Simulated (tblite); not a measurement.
**C$_{5}$H$_{11}$FNPSi$_{2}$: geometry relaxation (part 1 of 3)**

System: C$_{5}$H$_{11}$FNPSi$_{2}$.
Method: GFN2-xTB geometry optimisation, gas phase (tblite 0.8.0).

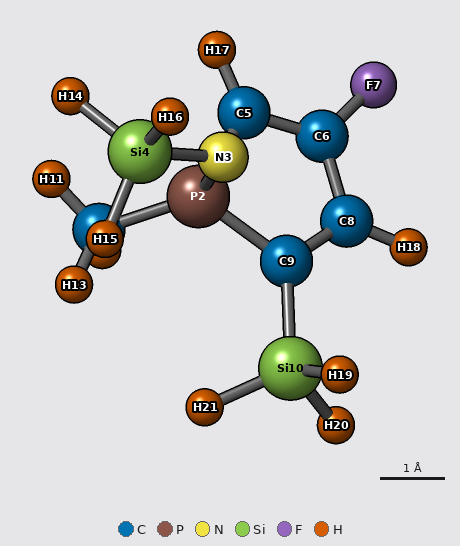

*The input geometry (ball-and-stick view, seen at a tilt; atoms are numbered from 1 in the order of the input).*

Input:
```
{"job": {"kind": "relax", "xc": "GFN2-xTB", "basis": "xTB"}, "charge": 0, "multiplicity": 1}
C      0.273600     0.100300     2.033300
P      0.263400     0.338400     0.317700
N      1.338000    -0.288100    -0.807900
Si     2.567800    -1.323000    -0.186100
C      0.444400     1.971800    -0.208200
C     -0.593300     2.308300    -1.002500
F     -0.745400     3.522700    -1.564100
C     -1.530700     1.249000    -1.218300
C     -1.181000     0.102600    -0.586000
Si    -2.069400    -1.471500    -0.579200
H      1.202000     0.423900     2.491000
H     -0.538900     0.672000     2.516200
H      0.109600    -0.944500     2.317400
H      3.399100    -0.594400     0.809800
H      1.935300    -2.491000     0.489800
H      3.434800    -1.808900    -1.270100
H      1.253800     2.651200     0.027000
H     -2.398900     1.378300    -1.857200
H     -1.810100    -2.304600    -1.780800
H     -3.528900    -1.211000    -0.595300
H     -1.834200    -2.264600     0.653300
```

The first line tells a small driver script what to run in tblite; the rest is the geometry in Å.

Run as:
```bash
OMP_NUM_THREADS=1 python <driver script> task.json out
```

The program's output:
```
step      E/eV     max force
  0    -813.16166    6.288
  1    -813.82061    1.698
  2    -813.96372    1.059
  3    -814.07781    0.939
  4    -814.11917    0.435
  5    -814.15453    0.437
  6    -814.19007    0.396
  7    -814.21319    0.362
  8    -814.23857    0.349
  9    -814.26134    0.326
 10    -814.28264    0.349
 11    -814.29927    0.314
 12    -814.31063    0.272
 13    -814.31902    0.211
 14    -814.32763    0.192
 15    -814.33751    0.244
 16    -814.34620    0.218
 17    -814.35161    0.123
 18    -814.35439    0.113
 19    -814.35641    0.117
 20    -814.35899    0.160
 21    -814.36188    0.167
 22    -814.36457    0.144
 23    -814.36685    0.151
 24    -814.36894    0.150
 25    -814.37097    0.120
 26    -814.37301    0.115
 27    -814.37513    0.124
 28    -814.37748    0.145
 29    -814.37996    0.142
 30    -814.38221    0.111
 31    -814.38426    0.125
 32    -814.38642    0.130
 33    -814.38872    0.154
 34    -814.39093    0.130
 35    -814.39285    0.098
 36    -814.39464    0.104
 37    -814.39671    0.129
 38    -814.39908    0.157
 39    -814.40107    0.115
 40    -814.40224    0.065
 41    -814.40290    0.058
 42    -814.40345    0.058
 43    -814.40410    0.066
 44    -814.40481    0.059
 45    -814.40540    0.057
 46    -814.40579    0.047
 47    -814.40605    0.037
 48    -814.40625    0.035
 49    -814.40641    0.027
 50    -814.40654    0.031
 51    -814.40664    0.027
 52    -814.40676    0.030
 53    -814.40692    0.044
 54    -814.40711    0.042
 55    -814.40730    0.027
 56    -814.40747    0.031
 57    -814.40763    0.033
 58    -814.40780    0.034
 59    -814.40797    0.030
 60    -814.40813    0.032
 61    -814.40833    0.038
 62    -814.40861    0.048
 63    -814.40901    0.056
 64    -814.40941    0.048
 65    -814.40973    0.036
 66    -814.41000    0.043
 67    -814.41028    0.048
 68    -814.41058    0.039
 69    -814.41082    0.035
 70    -814.41097    0.032
 71    -814.41110    0.025
 72    -814.41125    0.030
 73    -814.41139    0.027
 74    -814.41148    0.018
 75    -814.41152    0.017
 76    -814.41156    0.017
 77    -814.41162    0.020
 78    -814.41171    0.025
 79    -814.41180    0.023
 80    -814.41188    0.022
 81    -814.41195    0.018
 82    -814.41205    0.024
 83    -814.41219    0.029
 84    -814.41232    0.023
 85    -814.41242    0.020
 86    -814.41250    0.021
 87    -814.41262    0.025
 88    -814.41282    0.031
 89    -814.41311    0.042
 90    -814.41342    0.054
 91    -814.41371    0.050
 92    -814.41403    0.041
 93    -814.41435    0.041
 94    -814.41467    0.047
 95    -814.41490    0.049
 96    -814.41512    0.034
 97    -814.41531    0.031
 98    -814.41552    0.030
 99    -814.41565    0.026
100    -814.41576    0.022
101    -814.41591    0.027
102    -814.41615    0.036
103    -814.41643    0.045
104    -814.41669    0.042
105    -814.41691    0.032
106    -814.41716    0.035
107    -814.41739    0.035
108    -814.41775    0.038
109    -814.41809    0.038
110    -814.41841    0.038
111    -814.41870    0.041
112    -814.41903    0.042
113    -814.41939    0.040
114    -814.41974    0.067
115    -814.42017    0.068
116    -814.42079    0.051
117    -814.42197    0.064
118    -814.42314    0.079
119    -814.42426    0.057
120    -814.42462    0.074
121    -814.42522    0.071
122    -814.42566    0.062
123    -814.42668    0.052
124    -814.42756    0.057
125    -814.42839    0.067
126    -814.42900    0.060
127    -814.42958    0.064
128    -814.43023    0.061
129    -814.43102    0.066
130    -814.43176    0.068
131    -814.43259    0.051
132    -814.43341    0.052
133    -814.43396    0.048
134    -814.43464    0.055
135    -814.43524    0.060
136    -814.43589    0.055
137    -814.43605    0.085
138    -814.43694    0.046
139    -814.43737    0.038
140    -814.43820    0.047
141    -814.43868    0.056
142    -814.43950    0.068
143    -814.44009    0.069
144    -814.44081    0.065
145    -814.44157    0.052
146    -814.44231    0.041
147    -814.44269    0.043
148    -814.44278    0.038
149    -814.44298    0.031
150    -814.44312    0.040
151    -814.44338    0.031
152    -814.44356    0.029
153    -814.44368    0.028
154    -814.44380    0.027
155    -814.44400    0.027
156    -814.44424    0.032
157    -814.44448    0.038
158    -814.44472    0.041
159    -814.44499    0.041
160    -814.44532    0.050
161    -814.44575    0.043
162    -814.44611    0.036
163    -814.44641    0.043
164    -814.44686    0.051
165    -814.44733    0.048
166    -814.44781    0.043
167    -814.44800    0.052
168    -814.44829    0.057
169    -814.44871    0.032
170    -814.44899    0.028
171    -814.44924    0.028
172    -814.44937    0.022
173    -814.44949    0.018
174    -814.44961    0.020
175    -814.44977    0.029
176    -814.44995    0.034
177    -814.45014    0.029
178    -814.45028    0.021
179    -814.45037    0.015
180    -814.45043    0.016
181    -814.45047    0.017
182    -814.45051    0.015
183    -814.45056    0.015
184    -814.45061    0.020
185    -814.45067    0.024
186    -814.45077    0.027
187    -814.45088    0.022
188    -814.45099    0.026
189    -814.45110    0.028
190    -814.45122    0.031
191    -814.45137    0.043
192    -814.45160    0.059
193    -814.45196    0.069
194    -814.45251    0.081
195    -814.45236    0.094
196    -814.45355    0.045
197    -814.45396    0.037
198    -814.45451    0.041
199    -814.45471    0.038
200    -814.45525    0.034
201    -814.45550    0.039
202    -814.45578    0.045
203    -814.45601    0.035
204    -814.45626    0.025
205    -814.45642    0.024
206    -814.45655    0.024
207    -814.45666    0.025
208    -814.45674    0.021
209    -814.45679    0.013
210    -814.45684    0.014
211    -814.45688    0.016
212    -814.45694    0.022
213    -814.45700    0.022
214    -814.45708    0.019
215    -814.45713    0.017
216    -814.45717    0.012
217    -814.45721    0.012
218    -814.45724    0.013
219    -814.45729    0.013
220    -814.45734    0.019
221    -814.45742    0.031
222    -814.45752    0.038
223    -814.45766    0.031
224    -814.45777    0.021
225    -814.45782    0.019
226    -814.45787    0.016
227    -814.45791    0.015
228    -814.45795    0.012
229    -814.45798    0.014
230    -814.45800    0.008
```

Trajectory as extended XYZ (Å, eV, eV/Å), 23 of the 231 frames kept, from step=0 to step=230:
```
21
Properties=species:S:1:pos:R:3:forces:R:3 step=0 energy=-813.16166
C     0.2736    0.1003    2.0333   -0.8270  -0.2670   2.7230
P     0.2634    0.3384    0.3177    4.1070  -1.6780  -4.4560
N     1.3380   -0.2881   -0.8079   -0.8030  -0.1270   2.3430
Si    2.5678   -1.3230   -0.1861   -0.1040   0.0780  -0.0760
C     0.4444    1.9718   -0.2082   -0.1280   2.9650   0.4390
C    -0.5933    2.3083   -1.0025    0.4720   0.2460   0.2810
F    -0.7454    3.5227   -1.5641    0.0360  -0.3530  -0.0660
C    -1.5307    1.2490   -1.2183   -0.3920  -0.3560  -0.1500
C    -1.1810    0.1026   -0.5860   -2.2020   1.1910  -0.3220
Si   -2.0694   -1.4715   -0.5792   -1.3570  -2.0940  -0.3250
H     1.2020    0.4239    2.4910    0.3500   0.0810  -0.1620
H    -0.5389    0.6720    2.5162    0.1360  -0.0220  -0.2210
H     0.1096   -0.9445    2.3174    0.1040  -0.0630  -0.2650
H     3.3991   -0.5944    0.8098   -0.0320  -0.2400  -0.0330
H     1.9353   -2.4910    0.4898    0.2240   0.1140   0.0190
H     3.4348   -1.8089   -1.2701   -0.2660   0.1940   0.0930
H     1.2538    2.6512    0.0270   -0.0530  -0.1540  -0.0470
H    -2.3989    1.3783   -1.8572    0.2700  -0.1170   0.0380
H    -1.8101   -2.3046   -1.7808    0.1120   0.2660   0.3500
H    -3.5289   -1.2110   -0.5953    0.2200   0.1030   0.0320
H    -1.8342   -2.2646    0.6533    0.1340   0.2320  -0.1970
21
Properties=species:S:1:pos:R:3:forces:R:3 step=10 energy=-814.28264
C     0.2722    0.0994    2.0047   -0.0220   0.0460   0.0840
P     0.3496    0.3415    0.1967   -0.1350  -0.0750  -0.0530
N     1.3813   -0.4261   -0.6814    0.0000   0.0280  -0.1620
Si    2.6562   -1.4160   -0.1190    0.1800  -0.1830   0.2370
C     0.4084    2.1203   -0.1398    0.0570  -0.0360  -0.0130
C    -0.6104    2.3534   -0.9704   -0.0140  -0.0090  -0.1290
F    -0.8075    3.4955   -1.6377   -0.0250   0.2400   0.0180
C    -1.5708    1.2857   -1.1808   -0.1050  -0.1130  -0.1050
C    -1.3088    0.1450   -0.5308    0.0810  -0.1640   0.0090
Si   -2.1840   -1.5241   -0.5940    0.0570   0.0930   0.0780
H     1.2162    0.4204    2.4339    0.1530   0.0670   0.0230
H    -0.5365    0.6854    2.4205   -0.1660   0.1110   0.1090
H     0.1271   -0.9508    2.2369   -0.0310  -0.1320  -0.0780
H     3.4911   -0.6801    0.8662   -0.0170  -0.2550  -0.1400
H     2.0409   -2.5843    0.5618    0.2900   0.0700  -0.0590
H     3.4168   -1.7865   -1.3182   -0.1180   0.0480   0.1790
H     1.2319    2.7804    0.0515    0.0210   0.0920   0.0380
H    -2.3876    1.4434   -1.8625   -0.2100   0.0680   0.0230
H    -1.7650   -2.2982   -1.7637   -0.0390   0.0990   0.0230
H    -3.6259   -1.2302   -0.5997    0.1210  -0.0590  -0.0190
H    -1.8042   -2.2572    0.6254   -0.0790   0.0670  -0.0630
21
Properties=species:S:1:pos:R:3:forces:R:3 step=21 energy=-814.36188
C     0.2530    0.1282    1.9827   -0.0310   0.0120   0.0460
P     0.3495    0.3462    0.1625    0.0800  -0.1250   0.0760
N     1.4090   -0.4810   -0.6254    0.0660  -0.0460   0.0270
Si    2.6996   -1.4701   -0.0691    0.0000   0.0140  -0.0300
C     0.4024    2.1268   -0.1984    0.0170  -0.0240   0.0480
C    -0.6372    2.3743   -1.0004   -0.0140  -0.0040   0.0200
F    -0.8561    3.5541   -1.5997   -0.0790   0.0030   0.0260
C    -1.6003    1.3004   -1.1996   -0.0490  -0.0280   0.0260
C    -1.3069    0.1518   -0.5747    0.0930   0.0410   0.0450
Si   -2.1847   -1.5086   -0.5916    0.0390   0.0630  -0.0390
H     1.2104    0.4380    2.4052   -0.0320   0.0070  -0.0450
H    -0.5539    0.6997    2.4338   -0.0250   0.0200  -0.0330
H     0.1159   -0.9366    2.1765   -0.0110   0.0500  -0.0140
H     3.5914   -0.8024    0.8938    0.0030   0.0050  -0.0230
H     2.2096   -2.6813    0.6128    0.0000   0.0120  -0.0280
H     3.4043   -1.7940   -1.3057    0.0020  -0.0190   0.0380
H     1.1812    2.8227    0.0518    0.0630  -0.0010  -0.0560
H    -2.4764    1.4743   -1.8002   -0.0920   0.0390  -0.0540
H    -1.7622   -2.2449   -1.7759    0.0180  -0.0510  -0.0430
H    -3.6232   -1.2516   -0.6127   -0.0610   0.0340  -0.0100
H    -1.8343   -2.2291    0.6340    0.0120   0.0000   0.0230
21
Properties=species:S:1:pos:R:3:forces:R:3 step=31 energy=-814.38426
C     0.2152    0.1624    1.9695    0.0100  -0.0030   0.0210
P     0.3698    0.3307    0.1460    0.0940  -0.0090   0.0280
N     1.4499   -0.5165   -0.5857    0.0350  -0.0350  -0.0180
Si    2.7503   -1.5055   -0.0530   -0.0020  -0.0020  -0.0360
C     0.4174    2.1141   -0.2291    0.0280  -0.0330  -0.0540
C    -0.6715    2.3769   -0.9592    0.0090   0.0430   0.0140
F    -0.9534    3.5742   -1.4950    0.0290   0.0320  -0.0020
C    -1.6283    1.3006   -1.1604   -0.0100   0.0680   0.0460
C    -1.2848    0.1382   -0.5934    0.0360   0.0330  -0.0110
Si   -2.1798   -1.5023   -0.6262   -0.0200  -0.0440   0.0080
H     1.1696    0.4764    2.3938   -0.0230   0.0220   0.0180
H    -0.5975    0.7438    2.3981    0.0050   0.0310  -0.0790
H     0.0725   -0.8965    2.1850   -0.0130   0.0110  -0.0090
H     3.6607   -0.8302    0.8883   -0.0380  -0.0210  -0.0190
H     2.2683   -2.7300    0.6101   -0.0030   0.0470   0.0180
H     3.4449   -1.8453   -1.2929   -0.0140   0.0250   0.0240
H     1.2264    2.7987   -0.0435   -0.0400  -0.0130   0.0320
H    -2.5267    1.4867   -1.7282   -0.0240  -0.0090   0.0250
H    -1.7565   -2.2609   -1.7956    0.0050  -0.0430  -0.0380
H    -3.6113   -1.2093   -0.6471   -0.0720   0.0010  -0.0410
H    -1.8442   -2.1893    0.6180    0.0110  -0.1000   0.0740
21
Properties=species:S:1:pos:R:3:forces:R:3 step=42 energy=-814.40345
C     0.1950    0.2081    1.9340   -0.0100  -0.0030  -0.0040
P     0.4131    0.3093    0.1098   -0.0050   0.0450  -0.0270
N     1.4918   -0.5551   -0.6004   -0.0220   0.0050  -0.0130
Si    2.7906   -1.5377   -0.0561    0.0020   0.0000   0.0260
C     0.4544    2.0929   -0.2710   -0.0080  -0.0050   0.0020
C    -0.6839    2.3822   -0.9101    0.0180  -0.0070   0.0100
F    -0.9942    3.6013   -1.3799    0.0020  -0.0300  -0.0020
C    -1.6482    1.3072   -1.0886    0.0210   0.0100   0.0130
C    -1.2626    0.1224   -0.5947    0.0030   0.0010  -0.0190
Si   -2.1778   -1.5149   -0.6384    0.0010  -0.0100  -0.0040
H     1.1149    0.5346    2.4168    0.0290   0.0290  -0.0360
H    -0.6389    0.8205    2.2664   -0.0180   0.0240   0.0070
H     0.0182   -0.8351    2.1891   -0.0170  -0.0350  -0.0040
H     3.6958   -0.8538    0.8809   -0.0080   0.0060  -0.0060
H     2.2966   -2.7389    0.6374    0.0080   0.0080  -0.0150
H     3.4881   -1.8776   -1.2922   -0.0070  -0.0160   0.0110
H     1.2631    2.7801   -0.0942   -0.0200  -0.0240   0.0090
H    -2.5821    1.5017   -1.5961    0.0290   0.0030   0.0470
H    -1.7634   -2.2998   -1.7953    0.0440   0.0020  -0.0370
H    -3.6049   -1.1964   -0.7194   -0.0150  -0.0050   0.0200
H    -1.8746   -2.2338    0.6015   -0.0250   0.0030   0.0230
```

Timing: the GFN2-xTB geometry optimisation behind this (21 atoms in its input) took 2.2 s on one thread of Arm Neoverse V2, with a peak memory of 0.18 GiB. The host was shared with other jobs, which can slow a run.
